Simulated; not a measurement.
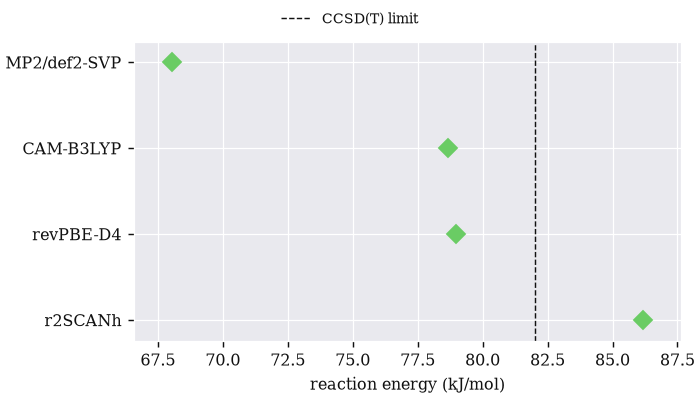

Electronic reaction energy of C₂H₉NOSi (CN[SiH](C)O) + CH₅BClN (CB(N)Cl) → C₂H₇BClN (CNB(C)Cl) + CH₇NOSi (CN[SiH2]O) (SMILES in brackets) at several levels (functionals in def2-TZVPP unless a basis is named), isolated molecules at PBE0-D4 triple-zeta geometries, minima by their frequencies, no zero-point or thermal terms. The line is frozen-core CCSD(T) at the basis limit (MP2 extrapolated from triple and quadruple zeta, plus CCSD(T) less MP2 in a smaller set). No dispersion term is added to CAM-B3LYP and r2SCANh. The distance of MP2/def2-SVP to the limit includes basis error.

Which level comes closest to the line (CCSD(T) limit), and which misses most?

Closest revPBE-D4 (79.0 kJ/mol), against 82.0 kJ/mol; farthest MP2/def2-SVP (68.0 kJ/mol).

Give the values.

```
        level  kJ/mol  less CCSD(T) limit
 MP2/def2-SVP    68.0               −14.0
    CAM-B3LYP    78.7                −3.3
    revPBE-D4    79.0                −3.0
      r2SCANh    86.2                 4.2
CCSD(T) limit    82.0                 0.0
```

Caveats: one conformer of each flexible molecule.
